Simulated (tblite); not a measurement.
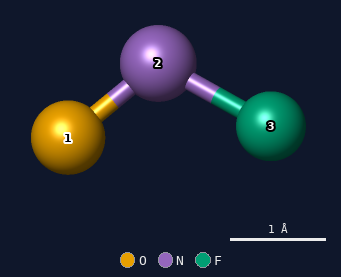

Starting structure of NOF. The picture is a ball-and-stick view, seen at a tilt.

Method: GFN2-xTB geometry optimisation, gas phase (tblite 0.8.0).

```xyz
3

O    -1.0234   -0.3136   -0.0026
N    -0.0940    0.4914   -0.0115
F     1.1289   -0.1804    0.0016
```

Q: Where does the relaxation end?

A: N2 moves most after the best rigid fit: 0.065 Å. By element the largest moves are N 0.065 Å, F 0.047 Å, O 0.035 Å. Among the contacts that change: N2–F3 1.395 → 1.492 Å, O1–N2 1.230 → 1.139 Å. The energy falls by 6.38 kcal/mol in 8 geometry steps.

Final geometry:

```xyz
3

O    -1.0045   -0.2844   -0.0030
N    -0.1577    0.4771   -0.0115
F     1.1737   -0.1953    0.0019
```

After the run, drawn alike:

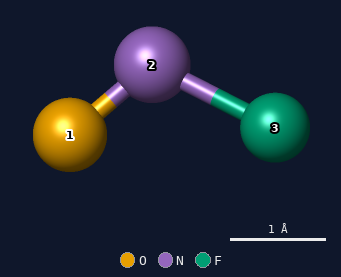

Cost: the GFN2-xTB geometry optimisation behind this (3 atoms in its input) took 0.01 s of wall time on one thread of Arm Neoverse V2, with a peak memory of 0.18 GiB. The host was shared with other jobs, which can slow a run.
